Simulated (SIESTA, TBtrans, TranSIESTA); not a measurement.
# Green-function transport: 11 atomic layers of ZnSe(001), Se-terminated, between Pd(100) leads (relaxed at zero bias, lead layers held), part 3 of 4

A study of how the conductance of 11 atomic layers of ZnSe(001), Se-terminated, between Pd(100) leads (relaxed at zero bias, lead layers held) changes with the level of theory. The current runs along the third cell vector; the first and last atoms are layers of the leads.

SIESTA 5.4.2, TranSIESTA 5.4.2 and TBtrans 5.4.2; PBE, numerical atomic orbitals (DZP), PseudoDojo norm-conserving files converted to PSML; other levels are named step by step (the session's first sound run).

So far, conductance (G₀): step 5 (T(E) at 0 V) 0.00568. Also open channels of the lead: step 5 3.16.

In doubt: a PseudoDojo file used here is known to give poor structures and forces (steps 7, 8, 9, 12), which bears on pressures, cells, forces and phonons.

**7. Transmission at zero bias, case periodic cell**

This step: PBE, numerical atomic orbitals (DZP), PseudoDojo norm-conserving files converted to PSML; Hamiltonian of the periodic cell between leads' self-energies (TBtrans 5.4.2).

TBT.fdf reads:

```
TS.Voltage 0 eV
TBT.HS DEV.TSHS
%block TBT.k
  14 0 0 0.0
  0 14 0 0.0
  0 0 1 0.0
%endblock TBT.k
%block TBT.Contour.line
  from -0.62 eV to 0.62 eV
  delta 0.04 eV
  method mid-rule
%endblock TBT.Contour.line
TBT.T.Bulk true
TBT.DOS.Gf true
TBT.T.Eig 0
TBT.Elecs.Eta 0.0001 eV
%include DEV.fdf
```

Run with:

```
$ OMP_NUM_THREADS=1 mpirun -n 4 tbtrans TBT.fdf > periodic.tbt0.out
```

Output:

```text
[set-up: chosen lines alone; mixer, timer, moment and ruler lines and repeats of a warning are left out throughout]
                           *  WELCOME TO TBtrans  *
reinit: Reading from file TBT.fdf
reinit: System Label: DEV
tbt: Number of transport k-points = 100
tbt: Electronic temperature (reference)             =  300.0000 K
tbt: No applied bias
tbt:           >> Electrodes <<
tbt: >> Left
tbt:   Chemical shift                               =    0.000000 eV
tbt:   Electronic temperature                       =  300.000000 K
[...]
tbt:   Electronic temperature                       =  300.000000 K
tbt:   Electrode self-energy imaginary Eta          =  0.1000E-03 eV
ts:              >> TBtrans contour <<
 Left principal cell is perfect!
 Right principal cell is perfect!
Region (21): [A]-device
  [ 9 -- 29 ]
  [ 1 -- 8 ]
  [ 9 -- 14 ]
  [ 30 -- 37 ]
  [ 23 -- 29 ]
Region (4): [TRI] device region
tbt: [memory] sum of electrode and sparse: 14.364 MB
tbt: Estimated file size of DEV.TBT.nc: 8.288 MB
[...]
Currents (ensure entire Fermi function window):
Left -> Right, V [V] / I [A]:  0.00000     V /  0.00000     A
Left -> Right, V [V] / P [W]:  0.00000     V /  0.00000     W
```

It took 5.4 min on 4 MPI ranks of Arm Neoverse V1, shared host; peak memory 0.23 GiB.

One spin. Transmission against energy, zero at the Fermi level:

```csv
energy (eV),transmission
-0.600,0.00258
-0.480,0.00302
-0.320,0.00370
-0.200,0.00435
-0.080,0.00577
0.000,0.00532
0.080,0.0105
0.200,0.00314
0.240,0.0116
0.320,0.00217
0.480,0.00337
0.600,0.00509
```

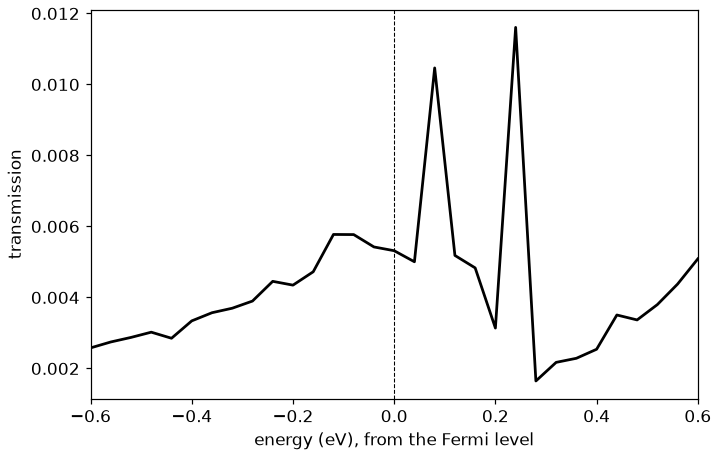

Transmission, plotted against energy.

The conductance is 0.00563 G0, 0.93 % under that of the case PBE, DZP. Per area that is a resistance of 0.356 Ω µm².

**8. The junction at zero bias, case basis SZP, periodic cell**

This step: PBE, numerical atomic orbitals (SZP), PseudoDojo norm-conserving files converted to PSML; periodic run of the junction (SIESTA 5.4.2).

Changed here: basis SZP, periodic cell. A smaller basis is cheaper as a rule and a larger one more complete; the conductance shows what that is worth. The electrode was run again at this level first.

DEV.fdf reads:

```
SystemLabel DEV
NumberOfAtoms 37
NumberOfSpecies 3
%block ChemicalSpeciesLabel
  1 46 Pd
  2 34 Se
  3 30 Zn
%endblock ChemicalSpeciesLabel
LatticeConstant 1.0 Ang
%block LatticeVectors
  3.940000 0.000000 0.000000
  0.000000 3.940000 0.000000
  0.000000 0.000000 41.972438
%endblock LatticeVectors
AtomicCoordinatesFormat Ang
%block AtomicCoordinatesAndAtomicSpecies
  0.000000 0.000000 0.985000 1
  1.970000 1.970000 0.985000 1
  1.970000 0.000000 2.955000 1
  0.000000 1.970000 2.955000 1
  0.000000 0.000000 4.925000 1
  1.970000 1.970000 4.925000 1
  1.970000 0.000000 6.895000 1
  0.000000 1.970000 6.895000 1
  0.000000 0.000000 8.884396 1
  1.970000 1.970000 8.825436 1
  1.970000 0.000000 10.746276 1
  0.000000 1.970000 10.918396 1
  0.000000 0.000000 12.601541 2
  1.970000 -0.000000 14.116266 3
  1.970000 1.970000 15.590606 2
  0.000000 1.970000 17.063446 3
  0.000000 -0.000000 18.532067 2
  1.970000 -0.000000 20.002185 3
  1.970000 1.970000 21.472866 2
  -0.000000 1.970000 22.940566 3
  0.000000 -0.000000 24.413448 2
  1.970000 0.000000 25.886134 3
  1.970000 1.970000 27.399987 2
  1.970000 0.000000 29.255759 1
  -0.000000 1.970000 29.083487 1
  -0.000000 -0.000000 31.177095 1
  1.970000 1.970000 31.118313 1
  1.970000 0.000000 33.106108 1
  0.000000 1.970000 33.115138 1
  0.000000 0.000000 35.077438 1
  1.970000 1.970000 35.077438 1
  1.970000 0.000000 37.047438 1
  0.000000 1.970000 37.047438 1
  0.000000 0.000000 39.017438 1
  1.970000 1.970000 39.017438 1
  1.970000 0.000000 40.987438 1
  0.000000 1.970000 40.987438 1
%endblock AtomicCoordinatesAndAtomicSpecies
XC.Functional GGA
XC.Authors PBE
PAO.BasisSize SZP
PAO.EnergyShift 0.01 Ry
PAO.SplitNorm 0.15
Mesh.Cutoff 300 Ry
ElectronicTemperature 300 K
Spin non-polarized
MaxSCFIterations 200
SCF.MustConverge true
SCF.DM.Tolerance 0.0001
SCF.H.Tolerance 0.001 eV
SCF.Mixer.Method Pulay
SCF.Mixer.Weight 0.05
SCF.Mixer.History 10
WriteMullikenPop 1
%block kgrid.MonkhorstPack
  8 0 0 0.0
  0 8 0 0.0
  0 0 2 0.0
%endblock kgrid.MonkhorstPack
%block TS.Elecs
  Left
  Right
%endblock TS.Elecs
%block TS.Elec.Left
  HS ELEC.TSHS
  DM-init bulk
  chemical-potential Left
  semi-inf-direction -A3
  electrode-position 1
  bulk true
  Eta 0.0001 eV
  Out-of-core true
  tbt.Out-of-core false
%endblock TS.Elec.Left
%block TS.Elec.Right
  HS ELEC.TSHS
  DM-init bulk
  chemical-potential Right
  semi-inf-direction +A3
  electrode-position end -1
  bulk true
  Eta 0.0001 eV
  Out-of-core true
  tbt.Out-of-core false
%endblock TS.Elec.Right
%block TS.ChemPots
  Left
  Right
%endblock TS.ChemPots
%block TS.ChemPot.Left
  mu V/2
  contour.eq
    begin
      C-Left
      T-Left
    end
%endblock TS.ChemPot.Left
%block TS.Contour.C-Left
  part circle
  from -150.0 eV + V/2 to -10 kT + V/2
  points 40
  method g-legendre
%endblock TS.Contour.C-Left
%block TS.Contour.T-Left
  part tail
  from prev to inf
  points 10
  method g-fermi
%endblock TS.Contour.T-Left
%block TS.ChemPot.Right
  mu -V/2
  contour.eq
    begin
      C-Right
      T-Right
    end
%endblock TS.ChemPot.Right
%block TS.Contour.C-Right
  part circle
  from -150.0 eV - V/2 to -10 kT - V/2
  points 40
  method g-legendre
%endblock TS.Contour.C-Right
%block TS.Contour.T-Right
  part tail
  from prev to inf
  points 10
  method g-fermi
%endblock TS.Contour.T-Right
TS.Elecs.Neglect.Principal true
TS.Contours.Eq.Pole 2.5 eV
%block TS.Contours.nEq
  neq
%endblock TS.Contours.nEq
%block TS.Contour.nEq.neq
  part line
  from -|V|/2 - 5 kT to |V|/2 + 5 kT
  delta 0.02 eV
  method mid-rule
%endblock TS.Contour.nEq.neq
Diag.ParallelOverK true
SaveElectrostaticPotential true
DM.UseSaveDM true
SolutionMethod diagon
TS.HS.Save true
```

Run with:

```
$ OMP_NUM_THREADS=1 mpirun -n 4 siesta DEV.fdf > szp.scf0.out
```

Output:

```text
[...]
initatomlists: Number of atoms, orbitals, and projectors:     37   487   666
siesta: k-grid: Number of k-points = 77
Attempting to read DM from file... Failed...
InitMesh: MESH = 48 x 48 x 450 = 1036800
[...]
iscf     Eharris(eV)        E_KS(eV)     FreeEng(eV)     dDmax    Ef(eV) dHmax(eV)
[...]
scf:   41  -144041.139906  -144041.139906  -144041.287626  0.000017 -4.374154  0.001950
   scf:   42  -144041.139907  -144041.139906  -144041.287627  0.000016 -4.374170  0.001419
   scf:   43  -144041.139909  -144041.139908  -144041.287627  0.000011 -4.374148  0.001237
   scf:   44  -144041.139904  -144041.139906  -144041.287627  0.000012 -4.374191  0.000447
[...]
SCF Convergence by DM+H criterion
max |DM_out - DM_in|         :     0.0000120174
max |H_out - H_in|      (eV) :     0.0004473153
SCF cycle converged after 44 iterations
siesta:         Total = -144041.139906
siesta:         Fermi =      -4.374191
Job completed
```

Wall time 9.4 min (4 MPI ranks); peak memory 1.3 GiB.

Counted from each run's Fermi level, the end layer's on-site energies lie 6.0e-4 eV from those of the bulk electrode, a small step on average.

**9. T(E) at 0 V, case basis SZP, periodic cell**

This step: PBE, numerical atomic orbitals (SZP), PseudoDojo norm-conserving files converted to PSML; Hamiltonian of the periodic cell between leads' self-energies (TBtrans 5.4.2).

TBT.fdf is that of step 7.

Run with:

```
$ OMP_NUM_THREADS=1 mpirun -n 4 tbtrans TBT.fdf > szp.tbt0.out
```

Output:

```text
[set-up: chosen lines alone; mixer, timer, moment and ruler lines and repeats of a warning are left out throughout]
                           *  WELCOME TO TBtrans  *
reinit: Reading from file TBT.fdf
reinit: System Label: DEV
tbt: Number of transport k-points = 100
tbt: Electronic temperature (reference)             =  300.0000 K
tbt: No applied bias
tbt:           >> Electrodes <<
tbt: >> Left
tbt:   Chemical shift                               =    0.000000 eV
tbt:   Electronic temperature                       =  300.000000 K
[...]
tbt:   Electronic temperature                       =  300.000000 K
tbt:   Electrode self-energy imaginary Eta          =  0.1000E-03 eV
ts:              >> TBtrans contour <<
 Left principal cell is perfect!
 Right principal cell is perfect!
Region (21): [A]-device
  [ 9 -- 29 ]
  [ 1 -- 8 ]
  [ 9 -- 14 ]
  [ 30 -- 37 ]
  [ 23 -- 29 ]
Region (4): [TRI] device region
tbt: [memory] sum of electrode and sparse: 8.903 MB
tbt: Estimated file size of DEV.TBT.nc: 5.804 MB
[...]
Currents (ensure entire Fermi function window):
Left -> Right, V [V] / I [A]:  0.00000     V /  0.00000     A
Left -> Right, V [V] / P [W]:  0.00000     V /  0.00000     W
```

Wall time 1.8 min (4 MPI ranks); peak memory 0.21 GiB.

One spin. Transmission against energy, zero at the Fermi level:

```csv
energy (eV),transmission
-0.600,7.3e-4
-0.520,8.3e-4
-0.400,8.1e-4
-0.320,8.5e-4
-0.240,8.4e-4
-0.120,9.1e-4
-0.040,0.00108
0.000,8.3e-4
0.040,7.4e-4
0.120,0.00790
0.240,4.4e-4
0.320,8.5e-4
0.400,3.0e-4
0.520,3.6e-4
0.600,3.6e-4
```

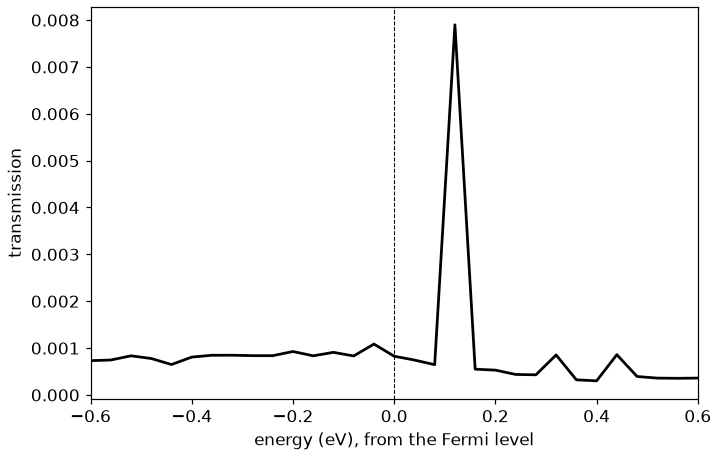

Transmission, plotted against energy.

The conductance is 9.2e-4 G0, 0.16 times that of the case PBE, DZP. That is a thermal mean; T at the Fermi level itself gives 8.3e-4 G0, and T(E) is not smooth near it. Per area that is a resistance of 2.18 Ω µm².

**10. Self-consistent junction, 0 V, case functional LDA, periodic cell**

This step: LDA, numerical atomic orbitals (DZP), PseudoDojo norm-conserving files converted to PSML; periodic run of the junction (SIESTA 5.4.2).

Changed here: functional LDA, periodic cell. The functional moves the levels of the channel against the Fermi level. The electrode was run again at this level first.

Changes to DEV.fdf since step 8:

```diff
@@ -54,5 +54,5 @@
 %endblock AtomicCoordinatesAndAtomicSpecies
-XC.Functional GGA
-XC.Authors PBE
-PAO.BasisSize SZP
+XC.Functional LDA
+XC.Authors PW92
+PAO.BasisSize DZP
 PAO.EnergyShift 0.01 Ry
@@ -87,3 +87,3 @@
   Eta 0.0001 eV
-  Out-of-core true
+  Out-of-core false
   tbt.Out-of-core false
@@ -98,3 +98,3 @@
   Eta 0.0001 eV
-  Out-of-core true
+  Out-of-core false
   tbt.Out-of-core false
```

Run with:

```
$ OMP_NUM_THREADS=1 mpirun -n 4 siesta DEV.fdf > lda.scf0.out
```

Output:

```text
[...]
initatomlists: Number of atoms, orbitals, and projectors:     37   697   666
siesta: k-grid: Number of k-points = 77
Attempting to read DM from file... Failed...
InitMesh: MESH = 48 x 48 x 450 = 1036800
[...]
iscf     Eharris(eV)        E_KS(eV)     FreeEng(eV)     dDmax    Ef(eV) dHmax(eV)
[...]
scf:   53  -143652.431130  -143652.431128  -143652.574375  0.000031 -4.445223  0.001639
   scf:   54  -143652.431127  -143652.431127  -143652.574375  0.000006 -4.445240  0.002233
   scf:   55  -143652.431125  -143652.431127  -143652.574375  0.000018 -4.445288  0.003730
   scf:   56  -143652.431127  -143652.431127  -143652.574375  0.000014 -4.445325  0.000792
[...]
SCF Convergence by DM+H criterion
max |DM_out - DM_in|         :     0.0000143342
max |H_out - H_in|      (eV) :     0.0007920110
SCF cycle converged after 56 iterations
siesta:         Total = -143652.431127
siesta:         Fermi =      -4.445325
Job completed
```

Run time: 30 min. Hardware: 4 MPI ranks; peak memory 1.6 GiB.

Counted from each run's Fermi level, the end layer's on-site energies lie 0.0042 eV from those of the bulk electrode, a small step on average. The largest force on an atom between the electrode layers is 0.39 eV/Å.

**11. Transmission at zero bias, case functional LDA, periodic cell**

This step: LDA, numerical atomic orbitals (DZP), PseudoDojo norm-conserving files converted to PSML; Hamiltonian of the periodic cell between leads' self-energies (TBtrans 5.4.2).

TBT.fdf is that of step 9.

Run with:

```
$ OMP_NUM_THREADS=1 mpirun -n 4 tbtrans TBT.fdf > lda.tbt0.out
```

Output:

```text
[set-up: chosen lines alone; mixer, timer, moment and ruler lines and repeats of a warning are left out throughout]
                           *  WELCOME TO TBtrans  *
reinit: Reading from file TBT.fdf
reinit: System Label: DEV
tbt: Number of transport k-points = 100
tbt: Electronic temperature (reference)             =  300.0000 K
tbt: No applied bias
tbt:           >> Electrodes <<
tbt: >> Left
tbt:   Chemical shift                               =    0.000000 eV
tbt:   Electronic temperature                       =  300.000000 K
[...]
tbt:   Electronic temperature                       =  300.000000 K
tbt:   Electrode self-energy imaginary Eta          =  0.1000E-03 eV
ts:              >> TBtrans contour <<
 Left principal cell is perfect!
 Right principal cell is perfect!
Region (21): [A]-device
  [ 9 -- 29 ]
  [ 1 -- 8 ]
  [ 9 -- 14 ]
  [ 30 -- 37 ]
  [ 23 -- 29 ]
Region (4): [TRI] device region
tbt: [memory] sum of electrode and sparse: 13.751 MB
tbt: Estimated file size of DEV.TBT.nc: 8.288 MB
[...]
Currents (ensure entire Fermi function window):
Left -> Right, V [V] / I [A]:  0.00000     V /  0.00000     A
Left -> Right, V [V] / P [W]:  0.00000     V /  0.00000     W
```

Elapsed: 5.1 min, on 4 MPI ranks; peak memory 0.23 GiB.

One spin. Table of transmission by energy, zero at the Fermi level:

```csv
energy (eV),transmission
-0.600,0.00369
-0.520,0.00409
-0.400,0.00490
-0.320,0.00543
-0.240,0.00634
-0.120,0.00840
-0.040,0.00827
0.000,0.00820
0.040,0.00777
0.080,0.0316
0.120,0.00912
0.240,0.00861
0.320,0.00339
0.400,0.00444
0.520,0.00690
0.600,0.00895
```

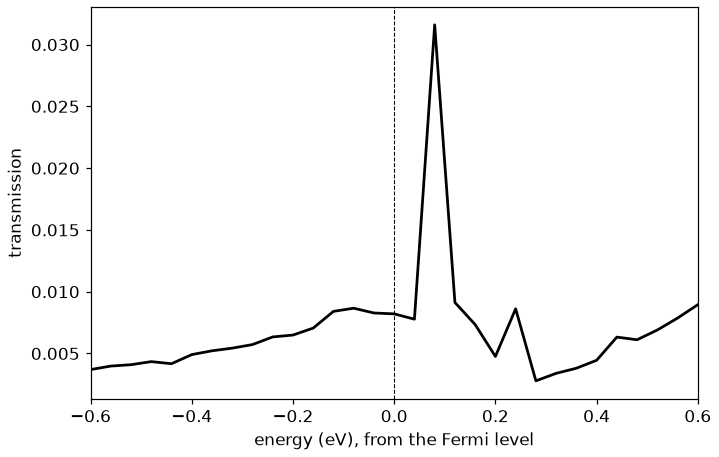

Transmission, plotted against energy.

The conductance is 0.00947 G0, 1.7 times that of the case PBE, DZP. That is a thermal mean; T at the Fermi level itself gives 0.00820 G0, and T(E) is not smooth near it. Per area that is a resistance of 0.212 Ω µm².

**12. The junction at zero bias**

This step: PBE, numerical atomic orbitals (DZP), PseudoDojo norm-conserving files converted to PSML; periodic run of the junction (SIESTA 5.4.2).

 The transverse mesh named in this case acts in the transmission step alone.

Changes to DEV.fdf since step 10:

```diff
@@ -54,4 +54,4 @@
 %endblock AtomicCoordinatesAndAtomicSpecies
-XC.Functional LDA
-XC.Authors PW92
+XC.Functional GGA
+XC.Authors PBE
 PAO.BasisSize DZP
```

Run with:

```
$ OMP_NUM_THREADS=1 mpirun -n 4 siesta DEV.fdf > dense.scf0.out
```

Output:

```text
[...]
initatomlists: Number of atoms, orbitals, and projectors:     37   697   666
siesta: k-grid: Number of k-points = 77
Attempting to read DM from file... Failed...
InitMesh: MESH = 48 x 48 x 450 = 1036800
[...]
iscf     Eharris(eV)        E_KS(eV)     FreeEng(eV)     dDmax    Ef(eV) dHmax(eV)
[...]
scf:   40  -144053.225503  -144053.225498  -144053.365391  0.000074 -4.204113  0.002453
   scf:   41  -144053.225495  -144053.225497  -144053.365391  0.000057 -4.204257  0.003770
   scf:   42  -144053.225504  -144053.225500  -144053.365392  0.000049 -4.204278  0.001675
   scf:   43  -144053.225500  -144053.225500  -144053.365392  0.000019 -4.204320  0.000968
[...]
SCF Convergence by DM+H criterion
max |DM_out - DM_in|         :     0.0000189820
max |H_out - H_in|      (eV) :     0.0009681196
SCF cycle converged after 43 iterations
siesta:         Total = -144053.225500
siesta:         Fermi =      -4.204320
Job completed
```

Run time: 24 min. Hardware: 4 MPI ranks; peak memory 1.6 GiB.

Counted from each run's Fermi level, the end layer's on-site energies lie 0.0043 eV from those of the bulk electrode, a small step on average.

[end of part 3 of 4]

[Logs are printed without paths, hosts, clocks, repeated set-up lines and the standing remarks that a program may print on its own settings, such as how far it seeks lower states.]

[Hosts, paths, dates, database ids (printed as entryN), source tags and the programs' standing remarks are cut or masked in the printed files.]

[The hand estimate by Mott's formula is printed only where it lies within 25 % of the full integral.]
